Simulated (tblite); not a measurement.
Run report: C₇H₆F₂, nudged elastic band

System: C₇H₆F₂ ((difluoromethyl)benzene).
Method: GFN2-xTB climbing-image nudged elastic band, gas phase (tblite 0.8.0).

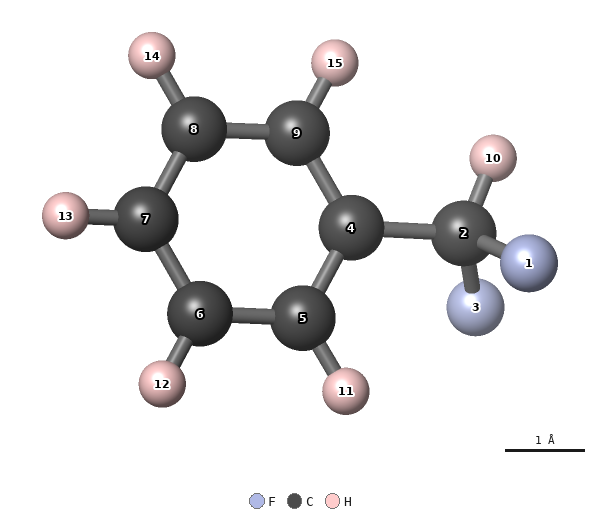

**Figure 1.** The structure (ball-and-stick view, seen at a tilt; atoms are numbered from 1 in the order of the input). Bond lengths as drawn: C–C 1.38 to 1.50 Å, C–F 1.36 Å and C–H 1.08 to 1.10 Å.

The input:
```
{"job": {"kind": "neb", "xc": "GFN2-xTB", "basis": "xTB", "atoms": [4, 3, 1, 0], "turn": 120}, "charge": 0, "multiplicity": 1}
F      2.640134    -0.736796     1.091695
C      2.185692    -0.040225     0.014505
F      2.671139    -0.694775    -1.073963
C      0.683314     0.011581    -0.002414
C     -0.037117    -1.173001    -0.092175
C     -1.419807    -1.139533    -0.096061
C     -2.083739     0.072773    -0.009935
C     -1.365520     1.253774     0.075540
C      0.018080     1.226630     0.079171
H      2.655748     0.955144     0.041624
H      0.491971    -2.111454    -0.159471
H     -1.978356    -2.060533    -0.166093
H     -3.163063     0.098661    -0.008996
H     -1.882929     2.198984     0.139744
H      0.580039     2.146759     0.144917
```

The first line tells a small driver script what to run in tblite; the rest is the geometry in Å.

Command:
```bash
OMP_NUM_THREADS=1 python <driver script> task.json out
```

What the program printed:
```
image   E - E0 / eV
  0       0.0000
  1       0.0023
  2       0.0055
  3       0.0106
  4       0.0145
  5       0.0154
  6       0.0152
  7       0.0164
  8       0.0134
```

Key numbers:

| quantity | value |
| --- | --- |
| outcome | converged |
| forward barrier | 0.016 eV |
| hardware | 1 CPU thread, shared host |
| wall time | 2 s |
| peak memory | 0.18 GiB |

Hardware used: one thread of Intel Xeon Platinum 8488C. The machine was shared with other jobs.
